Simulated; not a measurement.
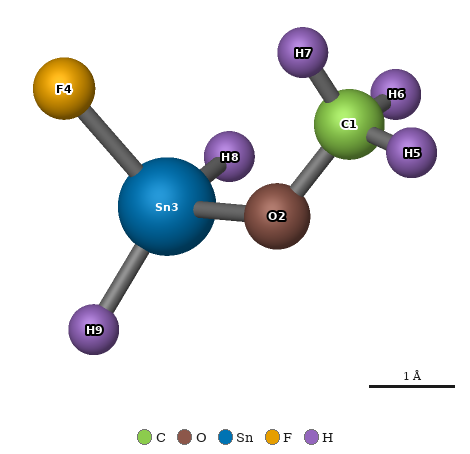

*The input geometry (ball-and-stick view, seen at a tilt; atoms are numbered from 1 in the order of the input). Sticks mark near contacts.*

Bond lengths as drawn: C–H 1.09 to 1.10 Å, C–O 1.41 Å, F–Sn 1.92 Å, H–Sn 1.69 to 1.70 Å and O–Sn 1.95 Å.

**Run report: CH5FOSn (charge +1), geometry relaxation (part 1 of 2)**

CH5FOSn, charge +1, multiplicity 2, computed with wB97X-V/def2-SVP, UKS, core potentials def2-SVP.

The geometry comes from this level: PBE0-D4/def2-TZVP. Figures and captions count atoms from 1; the log counts them from 0 in places.

### The program's output
```
The last accepted step is kept in runs//last_step.txt (removed where the run ends without a failure and the disk answers)
Functional definition: wB97X-V
  name "wB97X-V"
  parameter omega = 0.3/bohr
  parameter cx = 0.167
  parameter cx1 = 0.603
  parameter cx2 = 1.194
  parameter css0 = 0.556
  parameter css1 = -0.257
  parameter cos0 = 1.219
  parameter cos1 = -1.850
  parameter b = 6.0
  parameter c = 0.01
  exchange = spin_sum(e_x_unif_sr(omega)*poly(b97_u_x, 1 - cx, cx1, cx2)) + cx*exact_x_sr(omega) + exact_x_lr(omega)
  correlation = spin_sum(e_c_pw_same_spin*poly(b97_u_same, css0, css1))
      + integral(e_c_pw_opposite_spin*poly(b97_u_opposite, cos0, cos1)) + vv10(b, c)
1087 factors; integrals over basis functions are off by at most 3.3e-4 eV
311 factors; integrals over basis functions are off by at most 4.6e-7 eV
mean field evaluation 1: about -11679.5654 eV, gradient 6.1e1 eV
mean field evaluation 2: about -11644.1469 eV, gradient 1.1e2 eV
mean field evaluation 4: about -11694.7375 eV, gradient 1.7e1 eV
mean field evaluation 8: about -11696.4404 eV, gradient 2.0e0 eV
mean field evaluation 16: about -11696.6225 eV, gradient 9.9e-2 eV
mean field -11696.62529856 eV, -429.8430514647 hartree, gradient 2.0e-5 eV, S^2 0.754417; 2 other end points of the search recorded, 0 dependent functions left out
the calculation of the forces begins
reference -11696.62529669 eV, -429.8430513961 hartree; 25, 24 occupied and 68, 69 virtual orbitals, 1087 factors
relax step   1: F+E_penalty+E_count = -11696.62529856 eV  Δ(F+E_penalty+E_count) = +0.000e0 eV  max|allowed force component| = 4.599e0 eV/Å  Δτ_max = 0.0000 Å  (82 SCF iters, accepted)
these checks for a lower state are left out or cut short: starts, cluster_reference, orbital_swaps, neighbouring_geometries, increment
1087 factors; integrals over basis functions are off by at most 3.7e-4 eV
311 factors; integrals over basis functions are off by at most 4.6e-7 eV
mean field evaluation 32: about -11697.3361 eV, gradient 4.2e-1 eV
mean field -11697.36604693 eV, -429.8702734652 hartree, gradient 3.0e-5 eV, S^2 0.754210; 0 other end points of the search recorded, 0 dependent functions left out
[... from here on the field's lines of each further geometry are left out, up to the last ...]
relax step   2: F+E_penalty+E_count = -11697.36604693 eV  Δ(F+E_penalty+E_count) = -7.407e-1 eV  max|allowed force component| = 1.569e0 eV/Å  Δτ_max = 0.1984 Å  (47 SCF iters, accepted)
relax step   3: F+E_penalty+E_count = -11697.46450808 eV  Δ(F+E_penalty+E_count) = -9.846e-2 eV  max|allowed force component| = 4.391e-1 eV/Å  Δτ_max = 0.0954 Å  (45 SCF iters, accepted)
relax step   4: F+E_penalty+E_count = -11697.48621804 eV  Δ(F+E_penalty+E_count) = -2.171e-2 eV  max|allowed force component| = 1.693e-1 eV/Å  Δτ_max = 0.0951 Å  (45 SCF iters, accepted)
relax step   5: F+E_penalty+E_count = -11697.51031825 eV  Δ(F+E_penalty+E_count) = -2.410e-2 eV  max|allowed force component| = 2.383e-1 eV/Å  Δτ_max = 0.1985 Å  (73 SCF iters, accepted)
relax step   6: F+E_penalty+E_count = -11697.52082103 eV  Δ(F+E_penalty+E_count) = -1.050e-2 eV  max|allowed force component| = 5.501e-1 eV/Å  Δτ_max = 0.1972 Å  (51 SCF iters, accepted)
relax step   7: F+E_penalty+E_count = -11697.49320438 eV  Δ(F+E_penalty+E_count) = +2.762e-2 eV  max|allowed force component| = 4.801e-1 eV/Å  Δτ_max = 0.1812 Å  (49 SCF iters, rejected (line search))
relax step   8: F+E_penalty+E_count = -11697.54995346 eV  Δ(F+E_penalty+E_count) = -2.913e-2 eV  max|allowed force component| = 1.940e-1 eV/Å  Δτ_max = 0.0867 Å  (51 SCF iters, accepted)
relax step   9: F+E_penalty+E_count = -11697.56296561 eV  Δ(F+E_penalty+E_count) = -1.301e-2 eV  max|allowed force component| = 1.497e-1 eV/Å  Δτ_max = 0.0999 Å  (46 SCF iters, accepted)
relax step  10: F+E_penalty+E_count = -11697.56825825 eV  Δ(F+E_penalty+E_count) = -5.293e-3 eV  max|allowed force component| = 5.494e-1 eV/Å  Δτ_max = 0.1458 Å  (50 SCF iters, accepted)
relax step  11: F+E_penalty+E_count = -11697.57813044 eV  Δ(F+E_penalty+E_count) = -9.872e-3 eV  max|allowed force component| = 3.136e-1 eV/Å  Δτ_max = 0.0234 Å  (49 SCF iters, accepted)
relax step  12: F+E_penalty+E_count = -11697.57808097 eV  Δ(F+E_penalty+E_count) = +4.947e-5 eV  max|allowed force component| = 4.912e-1 eV/Å  Δτ_max = 0.1498 Å  (58 SCF iters, rejected (line search))
relax step  13: F+E_penalty+E_count = -11697.58868620 eV  Δ(F+E_penalty+E_count) = -1.056e-2 eV  max|allowed force component| = 1.528e-1 eV/Å  Δτ_max = 0.0717 Å  (46 SCF iters, accepted)
relax step  14: F+E_penalty+E_count = -11697.59375882 eV  Δ(F+E_penalty+E_count) = -5.073e-3 eV  max|allowed force component| = 3.221e-1 eV/Å  Δτ_max = 0.0973 Å  (45 SCF iters, accepted)
relax step  15: F+E_penalty+E_count = -11697.59743965 eV  Δ(F+E_penalty+E_count) = -3.681e-3 eV  max|allowed force component| = 2.626e-1 eV/Å  Δτ_max = 0.0562 Å  (44 SCF iters, accepted)
relax step  16: F+E_penalty+E_count = -11697.60184338 eV  Δ(F+E_penalty+E_count) = -4.404e-3 eV  max|allowed force component| = 2.029e-1 eV/Å  Δτ_max = 0.0972 Å  (44 SCF iters, accepted)
relax step  17: F+E_penalty+E_count = -11697.60447611 eV  Δ(F+E_penalty+E_count) = -2.633e-3 eV  max|allowed force component| = 2.070e-1 eV/Å  Δτ_max = 0.0700 Å  (45 SCF iters, accepted)
relax step  18: F+E_penalty+E_count = -11697.60702836 eV  Δ(F+E_penalty+E_count) = -2.552e-3 eV  max|allowed force component| = 1.786e-1 eV/Å  Δτ_max = 0.0617 Å  (46 SCF iters, accepted)
relax step  19: F+E_penalty+E_count = -11697.60905934 eV  Δ(F+E_penalty+E_count) = -2.031e-3 eV  max|allowed force component| = 1.142e-1 eV/Å  Δτ_max = 0.0493 Å  (52 SCF iters, accepted)
relax step  20: F+E_penalty+E_count = -11697.61051650 eV  Δ(F+E_penalty+E_count) = -1.457e-3 eV  max|allowed force component| = 3.826e-2 eV/Å  Δτ_max = 0.0529 Å  (46 SCF iters, accepted)
relax step  21: F+E_penalty+E_count = -11697.61116078 eV  Δ(F+E_penalty+E_count) = -6.443e-4 eV  max|allowed force component| = 3.343e-2 eV/Å  Δτ_max = 0.0392 Å  (47 SCF iters, accepted)
relax step  22: F+E_penalty+E_count = -11697.61162507 eV  Δ(F+E_penalty+E_count) = -4.643e-4 eV  max|allowed force component| = 5.890e-2 eV/Å  Δτ_max = 0.0546 Å  (46 SCF iters, accepted)
relax step  23: F+E_penalty+E_count = -11697.61177267 eV  Δ(F+E_penalty+E_count) = -1.476e-4 eV  max|allowed force component| = 1.832e-2 eV/Å  Δτ_max = 0.0156 Å  (39 SCF iters, accepted)
relax step  24: F+E_penalty+E_count = -11697.61182542 eV  Δ(F+E_penalty+E_count) = -5.275e-5 eV  max|allowed force component| = 1.264e-2 eV/Å  Δτ_max = 0.0173 Å  (39 SCF iters, accepted)
relax step  25: F+E_penalty+E_count = -11697.61178768 eV  Δ(F+E_penalty+E_count) = +3.775e-5 eV  max|allowed force component| = 1.573e-2 eV/Å  Δτ_max = 0.0090 Å  (50 SCF iters, rejected (line search))
the calculation of the forces begins
reference -11697.61182595 eV, -429.8793056776 hartree; 25, 24 occupied and 68, 69 virtual orbitals, 1087 factors
relax step  26: F+E_penalty+E_count = -11697.61182782 eV  Δ(F+E_penalty+E_count) = -2.399e-6 eV  max|allowed force component| = 9.487e-3 eV/Å  Δτ_max = 0.0045 Å  (37 SCF iters, accepted)
1087 factors; integrals over basis functions are off by at most 3.5e-4 eV
311 factors; integrals over basis functions are off by at most 4.2e-7 eV
mean field evaluation 224: about -11697.6118 eV, gradient 1.7e-5 eV
```

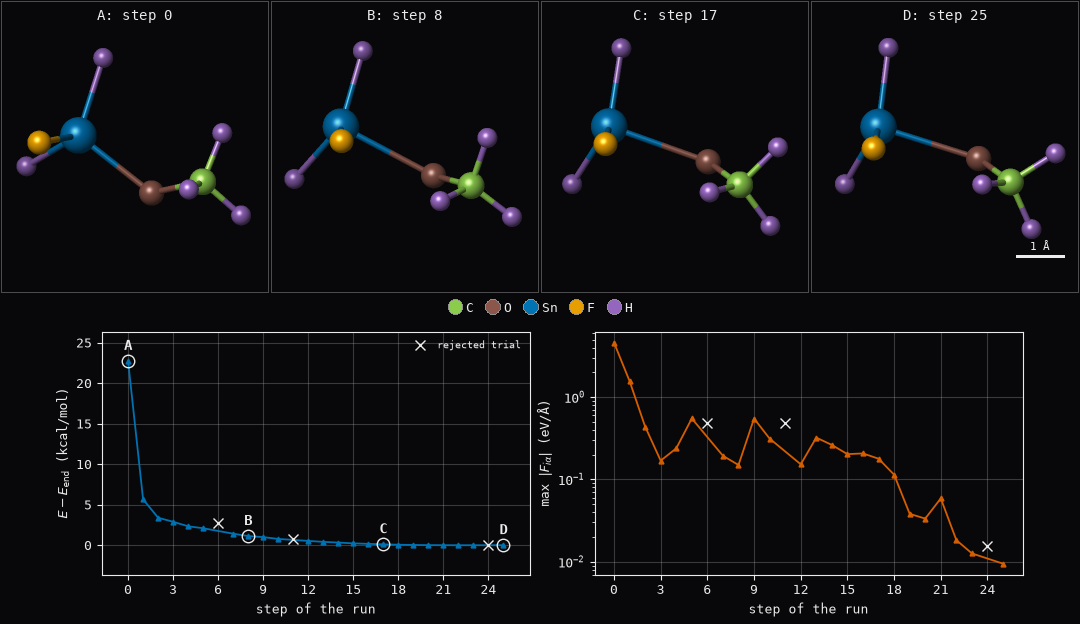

*Frames of the relaxation (ball-and-stick view, seen at a tilt) above the curves, on which the letters mark them (the first geometry is step 0 here and step 1 in the log).*

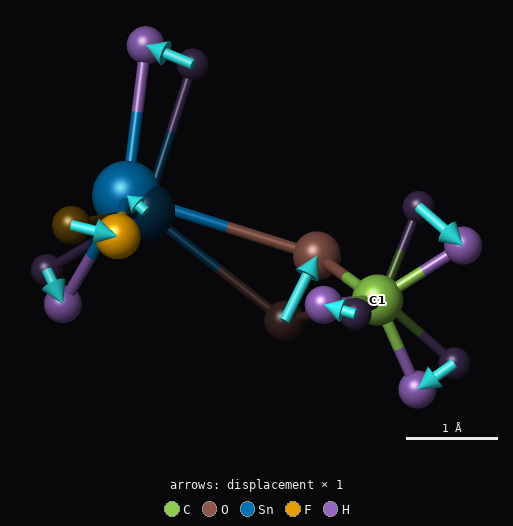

*Start (faint) and end (solid) with the displacements as teal arrows, at true length (ball-and-stick view, seen at a tilt). The two geometries are laid on each other by the best rigid fit.*

The energy falls by 22.7 kcal/mol in 25 geometry steps. Largest force component: 4.6 eV/Å at the start, 0.0095 eV/Å at the end. The line search rejected the trial steps at points 6, 11, 24 (counted from 0) and went back. The atom that moves furthest after the best rigid fit is O2 (0.82 Å). Largest moves by element: O 0.82 Å, H 0.69 Å, F 0.53 Å, Sn 0.28 Å, C 0.07 Å. Distances before and after: O2–Sn3 1.945 → 2.193 Å, C1–O2 1.409 → 1.362 Å, C1–H5 1.093 → 1.121 Å, Sn3–H8 1.701 → 1.679 Å. Among the angles that change: O2–Sn3–F4 105.1° → 89.6°, H8–Sn3–H9 121.6° → 133.1°, O2–Sn3–H8 110.5° → 100.2°. (Atoms are counted from 1 in the order of the input.)

```
mean field -11697.61182782 eV, -429.8793057463 hartree, gradient 1.7e-5 eV, S^2 0.754681; 3 other end points of the search recorded, 0 dependent functions left out
the calculation of the forces begins
reference -11697.61182595 eV, -429.8793056776 hartree; 25, 24 occupied and 68, 69 virtual orbitals, 1087 factors
Total energy: -11697.61182595 eV, -429.8793056776 hartree
Atom 0 at     0.502147     1.341801     0.166912 Å, force     0.009273     0.001432     0.007908 eV/Å
Atom 1 at     0.246308     0.388217    -0.770680 Å, force    -0.003575     0.004238    -0.005168 eV/Å
Atom 2 at    -0.560982    -1.601209    -0.321538 Å, force     0.001859    -0.009487     0.008242 eV/Å
Atom 3 at    -0.595450    -1.152476     1.538969 Å, force     0.000354     0.000792    -0.004271 eV/Å
Atom 4 at     1.563654     1.669579     0.014575 Å, force    -0.003550     0.007822    -0.004209 eV/Å
Atom 5 at    -0.027609     2.273254    -0.163472 Å, force     0.007154    -0.000466    -0.001777 eV/Å
Atom 6 at     0.276576     1.049543     1.203254 Å, force    -0.007950    -0.007438     0.000028 eV/Å
Atom 7 at    -2.089845    -1.461394    -1.000667 Å, force    -0.000235     0.000242    -0.000862 eV/Å
Atom 8 at     0.773501    -2.553417    -0.684253 Å, force    -0.003331     0.002866     0.000108 eV/Å
Dipole moment:     0.236390     0.486852    -0.473457 e Å
```

### Trajectory as extended XYZ (Å, eV, eV/Å), 12 of the 26 frames kept, from step=1 to step=26
```
9
Properties=species:S:1:pos:R:3:forces:R:3 step=1 energy=-11696.62530
C     0.5185    1.3729    0.0701    1.7884   0.0890  -1.2553
O     0.8680    0.0818   -0.3738    1.4002   3.9650   0.5018
Sn   -0.3995   -1.3884   -0.2438   -3.2186  -4.5988   0.1833
F    -0.6974   -1.6294    1.6405    0.3198   0.4926  -0.1781
H     1.3133    2.0605   -0.2311    0.2668   0.1023   0.0169
H    -0.4206    1.7317   -0.3734   -0.7494  -0.3329  -0.0293
H     0.4221    1.4182    1.1609   -0.3380  -0.4117   0.7982
H    -1.9160   -0.9243   -0.8599    0.3374   0.3960  -0.0427
H     0.3999   -2.7691   -0.8064    0.1933   0.2987   0.0052
```

Time and hardware: the run behind this (9 atoms in its input) took 5.7 min on one thread of Intel Xeon 6975P-C (Granite Rapids). The command was `dft run molecule.yaml --threads 1 --pin off --max-ram 3480MiB --events-out events.jsonl --progress --plain --runs-dir runs`. The host was shared, so the time is rough. The program was a development build.
